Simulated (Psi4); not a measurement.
## Single-point calculation of SiO$_{2}$

System: SiO$_{2}$.
Method: PBE0/cc-pV5Z, RKS (Psi4 1.11).

The geometry comes from this level: GFN2-xTB.

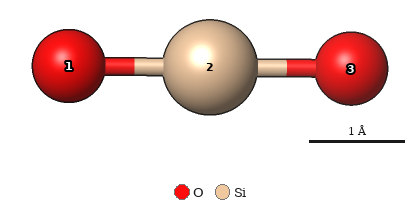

Figure 1. The structure (ball-and-stick view, seen on its broad side; atoms are numbered from 1 in the order of the input). Bond lengths as drawn: O–Si 1.49 Å.

Input file (job.inp):
```
memory 1600 mb

molecule {
  0 1
  O      0.691230     1.217290     0.513740
  Si    -0.000730     0.000440    -0.000160
  O     -0.690510    -1.217740    -0.513580
  units angstrom
  symmetry c1
}

set puream true
set scf_type df
set dft_radial_points 99
set dft_spherical_points 590

energy('pbe0/cc-pV5Z')
```

Hardware: 1 thread of AMD EPYC (Zen 3), 24 GiB of memory available, shared host.

Launched with:
```bash
psi4 -n 1 job.inp job.out
```

Log:
```
Psi4 1.11 release

   => Loading Basis Set <=

    Name: CC-PV5Z
    Role: ORBITAL
    Keyword: BASIS

         ---------------------------------------------------------
                                   SCF
                              RKS Reference
                        1 Threads,   1525 MiB Core
         ---------------------------------------------------------

  ==> Geometry <==

    Molecular point group: c1
    Full point group: Cs

    Geometry (in Angstrom), charge = 0, multiplicity = 1:

       Center              X                  Y                   Z               Mass
    ------------   -----------------  -----------------  -----------------  -----------------
         O            0.823367239058     1.243229545135    -0.000000000000    15.994914619570
         SI          -0.000590813831     0.000362335342    -0.000000000000    27.976926534650
         O           -0.822333838409    -1.243863310897     0.000000000000    15.994914619570

  Running in c1 symmetry.

  Rotational constants: A = 669972.18966  B =      0.23700  C =      0.23700 [cm^-1]
  Rotational constants: A = 20085260953.07831  B =   7105.09607  C =   7105.09356 [MHz]
  Nuclear repulsion =   90.849657212139761

  Charge       = 0
  Multiplicity = 1
  Electrons    = 30
  Nalpha       = 15
  Nbeta        = 15

  ==> Algorithm <==

  SCF Algorithm Type is DF.
  DIIS enabled.
  MOM disabled.
  Fractional occupation disabled.
  Guess Type is SAD.
  Energy threshold   = 1.00e-06
  Density threshold  = 1.00e-06
  Integral threshold = 1.00e-12

  ==> Primary Basis <==

  Basis Set: CC-PV5Z
    Blend: CC-PV5Z
    Number of shells: 65
    Number of basis functions: 277
    Number of Cartesian functions: 382
    Spherical Harmonics?: true
    Max angular momentum: 5

  ==> DFT Potential <==

   => LibXC <=

    Version 7.1.2

   => Composite Functional: PBE0 <=

    PBE0 Hyb-GGA Exchange-Correlation Functional

    Deriv               =              1
    GGA                 =           TRUE
    Meta                =          FALSE

    Exchange Hybrid     =           TRUE
    MP2 Hybrid          =          FALSE

   => Exchange Functionals <=

    0.7500   Perdew, Burke & Ernzerhof

   => Exact (HF) Exchange <=

    0.2500               HF

   => Correlation Functionals <=

    1.0000   Perdew, Burke & Ernzerhof

   => LibXC Density Thresholds  <==

    XC_HYB_GGA_XC_PBEH:  1.00E-15

   => Molecular Quadrature <=

    Radial Scheme          =       TREUTLER
    Pruning Scheme         =           NONE
    Nuclear Scheme         =       TREUTLER

    Blocking Scheme        =         OCTREE
    BS radius alpha        =              1
    Pruning alpha          =              1
    Radial Points          =             99
    Spherical Points       =            590
    Total Points           =         169658
    Total Blocks           =           1322
    Max Points             =            256
    Max Functions          =            267
    Weights Tolerance      =       1.00E-15

   => Loading Basis Set <=

    Name: (CC-PV5Z AUX)
    Role: JKFIT
    Keyword: DF_BASIS_SCF

  ==> Integral Setup <==

  DFHelper Memory: AOs need 0.280 GiB; user supplied 0.280 GiB.
  SCF_SUBTYPE=INCORE selected. In-core MEM_DF algorithm will be used.
  Using in-core AOs.

  ==> MemDFJK: Density-Fitted J/K Matrices <==

    J tasked:                   Yes
    K tasked:                   Yes
    wK tasked:                   No
    Memory [MiB]:               286
    Algorithm:                 Core
    Schwarz Cutoff:           1E-12
    Mask sparsity (%):       5.5546
    Fitting Condition:        1E-10

   => Auxiliary Basis Set <=

  Basis Set: (CC-PV5Z AUX)
    Blend: CC-PV5Z-JKFIT
    Number of shells: 107
    Number of basis functions: 473
    Number of Cartesian functions: 687
    Spherical Harmonics?: true
    Max angular momentum: 6

  Cached 50.0% of DFT collocation blocks in 0.498 [GiB].

  Minimum eigenvalue in the overlap matrix is 5.6398649604E-05.
  Reciprocal condition number of the overlap matrix is 9.2462585574E-06.
    Using symmetric orthogonalization.

  ==> Pre-Iterations <==

  SCF Guess: Superposition of Atomic Densities via on-the-fly atomic UHF (no occupation information).

   -------------------------
    Irrep   Nso     Nmo
   -------------------------
     A        277     277
   -------------------------
    Total     277     277
   -------------------------

  ==> Iterations <==

                           Total Energy        Delta E     RMS |[F,P]|

   @DF-RKS iter SAD:  -439.07441409572118   -4.39074e+02   0.00000e+00
   @DF-RKS iter   1:  -439.32322053736783   -2.48806e-01   3.95462e-03 ADIIS/DIIS
   @DF-RKS iter   2:  -437.78387544952000    1.53935e+00   7.66378e-03 ADIIS/DIIS
   @DF-RKS iter   3:  -439.74750145983751   -1.96363e+00   6.00823e-04 ADIIS/DIIS
   @DF-RKS iter   4:  -439.75807715624097   -1.05757e-02   1.28792e-04 ADIIS/DIIS
   @DF-RKS iter   5:  -439.75839038215895   -3.13226e-04   3.28146e-05 DIIS
   @DF-RKS iter   6:  -439.75841991415439   -2.95320e-05   6.04461e-06 DIIS
   @DF-RKS iter   7:  -439.75841965249862    2.61656e-07   6.60258e-06 DIIS
   @DF-RKS iter   8:  -439.75842092241766   -1.26992e-06   6.55249e-07 DIIS
   @DF-RKS iter   9:  -439.75842093204545   -9.62780e-09   1.72597e-07 DIIS
  Energy and wave function converged.

  ==> Post-Iterations <==

   Electrons on quadrature grid:
      Ntotal   =   29.9999999956 ; deviation = -4.370e-09

    Orbital Energies [Eh]
    ---------------------

    Doubly Occupied:

       1A    -66.314139     2A    -19.232568     3A    -19.232561
       4A     -5.406022     5A     -3.742479     6A     -3.742479
       7A     -3.733811     8A     -1.029648     9A     -1.002979
      10A     -0.486891    11A     -0.415679    12A     -0.408036
      13A     -0.408036    14A     -0.369145    15A     -0.369145

    Virtual:

      16A     -0.127731    17A     -0.022689    18A     -0.022688
      19A      0.083097    20A      0.109914    21A      0.109915
      22A      0.119757    23A      0.151014    24A      0.151014
      25A      0.214001    26A      0.278518    27A      0.284784
      28A      0.284797    29A      0.353475    30A      0.353475
      31A      0.387358    32A      0.387387    33A      0.391588
      34A      0.451134    35A      0.451134    36A      0.477193
      37A      0.477193    38A      0.504901    39A      0.599036
      40A      0.599037    41A      0.627561    42A      0.627561
      43A      0.648893    44A      0.686663    45A      0.686665
      46A      0.751561    47A      0.779266    48A      0.823797
      49A      0.841411    50A      0.841411    51A      0.937647
      52A      0.937647    53A      1.007329    54A      1.140551
      55A      1.140551    56A      1.202551    57A      1.202553
      58A      1.254636    59A      1.256590    60A      1.256594
      61A      1.272086    62A      1.299352    63A      1.299352
      64A      1.318719    65A      1.318719    66A      1.334067
      67A      1.334067    68A      1.340902    69A      1.340902
      70A      1.423837    71A      1.423846    72A      1.524804
      73A      1.524806    74A      1.580264    75A      1.645548
      76A      1.719645    77A      1.719645    78A      1.754087
      79A      1.756608    80A      1.757051    81A      1.820137
      82A      1.820138    83A      2.043819    84A      2.043819
      85A      2.065096    86A      2.111435    87A      2.194493
      88A      2.194493    89A      2.454357    90A      2.454357
      91A      2.519006    92A      2.519044    93A      2.534071
      94A      2.582483    95A      2.624299    96A      2.624317
      97A      2.694015    98A      2.694015    99A      2.740573
     100A      2.740573   101A      2.895184   102A      2.896132
     103A      2.936862   104A      2.936862   105A      2.986590
     106A      2.986598   107A      3.121104   108A      3.121104
     109A      3.135343   110A      3.135343   111A      3.163032
     112A      3.176357   113A      3.176357   114A      3.188442
     115A      3.188442   116A      3.207257   117A      3.207258
     118A      3.284517   119A      3.284517   120A      3.324703
     121A      3.324705   122A      3.365689   123A      3.365699
     124A      3.464462   125A      3.548438   126A      3.548438
     127A      3.636794   128A      3.636794   129A      3.660155
     130A      3.660155   131A      3.710318   132A      3.900831
     133A      3.900831   134A      4.032108   135A      4.076987
     136A      4.076992   137A      4.367564   138A      4.367585
     139A      4.414206   140A      4.414207   141A      4.487096
     142A      4.504565   143A      4.504565   144A      4.641924
     145A      4.879023   146A      4.947905   147A      5.248965
     148A      5.248975   149A      5.538174   150A      5.538179
     151A      5.648697   152A      5.648697   153A      5.666344
     154A      5.666345   155A      5.725623   156A      5.725623
     157A      5.734298   158A      5.734301   159A      5.837266
     160A      5.837266   161A      5.930606   162A      6.283505
     163A      6.283505   164A      6.401596   165A      6.605232
     166A      6.634899   167A      6.634900   168A      6.779117
     169A      6.779117   170A      6.783393   171A      6.783394
     172A      6.794405   173A      6.794406   174A      6.797171
     175A      6.797171   176A      7.060827   177A      7.138682
     178A      7.256238   179A      7.256238   180A      7.460953
     181A      7.460962   182A      7.461832   183A      7.461832
     184A      7.626049   185A      7.626061   186A      7.804958
     187A      7.836813   188A      7.836815   189A      7.974624
     190A      7.974628   191A      8.054749   192A      8.348371
     193A      8.348373   194A      8.784972   195A      8.784975
     196A      9.120068   197A      9.286441   198A      9.286444
     199A      9.907328   200A     11.126869   201A     11.447512
     202A     13.297414   203A     13.297414   204A     13.726973
     205A     13.726975   206A     13.736557   207A     13.747426
     208A     13.747426   209A     13.748350   210A     13.748350
     211A     13.755100   212A     13.755101   213A     13.758159
     214A     13.758159   215A     13.848263   216A     13.848263
     217A     13.922165   218A     13.922167   219A     13.925395
     220A     13.925397   221A     13.996765   222A     13.996766
     223A     14.022045   224A     14.056778   225A     14.056778
     226A     15.134368   227A     15.134383   228A     15.546424
     229A     15.546428   230A     15.553958   231A     16.645938
     232A     16.646987   233A     17.897922   234A     17.897949
     235A     17.920023   236A     17.920049   237A     17.957579
     238A     17.957579   239A     18.129521   240A     18.129521
     241A     18.246616   242A     18.246621   243A     18.414551
     244A     18.414552   245A     18.429218   246A     18.429218
     247A     18.447193   248A     18.447193   249A     18.488938
     250A     18.488939   251A     18.529349   252A     18.545871
     253A     18.545871   254A     18.824697   255A     18.824704
     256A     18.900497   257A     18.900498   258A     19.021183
     259A     19.082037   260A     19.082048   261A     19.178676
     262A     19.222358   263A     19.222360   264A     19.331245
     265A     21.316506   266A     21.316539   267A     21.559604
     268A     21.559635   269A     22.049797   270A     22.049798
     271A     22.193777   272A     22.193778   273A     22.385616
     274A     22.626490   275A     47.226605   276A     60.368716
     277A     61.107799

    Final Occupation by Irrep:
              A
    DOCC [    15 ]
    NA   [    15 ]
    NB   [    15 ]

  @DF-RKS Final Energy:  -439.75842093204545

   => Energetics <=

    Nuclear Repulsion Energy =             90.8496572121397605
    One-Electron Energy =                -789.0694775552267402
    Two-Electron Energy =                 287.1168845587358192
    DFT Exchange-Correlation Energy =     -28.6554851476942538
    Empirical Dispersion Energy =           0.0000000000000000
    VV10 Nonlocal Energy =                  0.0000000000000000
    Total Energy =                       -439.7584209320454534

Computation Completed

Properties will be evaluated at   0.000000,   0.000000,   0.000000 [a0]

Properties computed using the SCF density matrix

 Multipole Moments:

 ------------------------------------------------------------------------------------
     Multipole            Electronic (a.u.)      Nuclear  (a.u.)        Total (a.u.)
 ------------------------------------------------------------------------------------

 L = 1.  Multiply by 2.5417464519 to convert [e a0] to [Debye]
 Dipole X            :         -0.0023975           -0.0000079           -0.0024054
 Dipole Y            :          0.0014607            0.0000049            0.0014655
 Dipole Z            :         -0.0000000           -0.0000000           -0.0000000
 Magnitude           :                                                    0.0028167

 ------------------------------------------------------------------------------------

	total time  =         25 seconds =       0.42 minutes

    Psi4 run time: 0:00:25.09
```

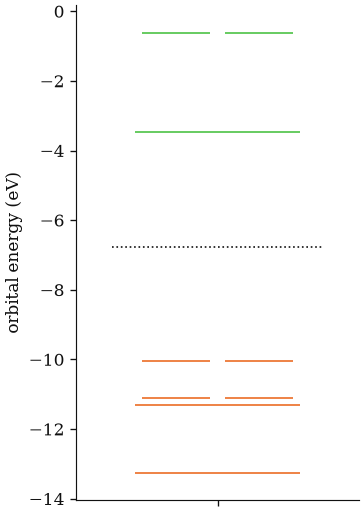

Figure 2. Orbital energies near the frontier; the dotted line parts filled from empty levels, and levels within 0.02 eV of each other stand side by side. Highest filled −10.04 eV, lowest empty −3.48 eV, 6.56 eV apart.

Key numbers:

| quantity | value |
| --- | --- |
| outcome | converged |
| total energy | −439.758421 hartree |
| basis functions | 277 |
| HOMO | −10.04 eV |
| LUMO | −3.48 eV |
| dipole moment | 0.01 D |
| wall time | 27 s |
| peak memory | 1.3 GiB |
